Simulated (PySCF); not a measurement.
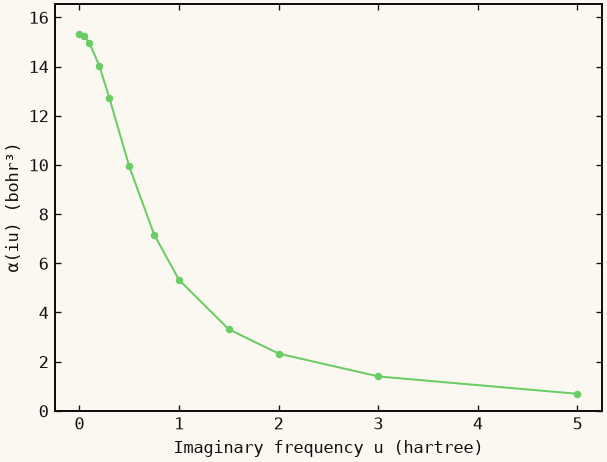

Dipole polarisability at imaginary frequency of an atom or ion with 84 electrons in the configuration [Xe] 4f¹⁴ 5d¹⁰ 6s² 6p⁴. Coupled response at the LC-wPBE level; PySCF, aug-cc-pwCVDZ-PP with a 60-electron core potential, unrestricted single determinants, no spin-orbit coupling.

Which species is it, and what does the curve give?

Answer. Rn²⁺ (radon, Z = 86). The static dipole polarisability is 15.3 bohr³; α(iu) falls to half of it near u = 0.70 hartree. The Casimir–Polder integral gives C₆ = 129 hartree bohr⁶ for two such species.

Limits of the model: close to jj coupling, the high-spin determinant is a model state.
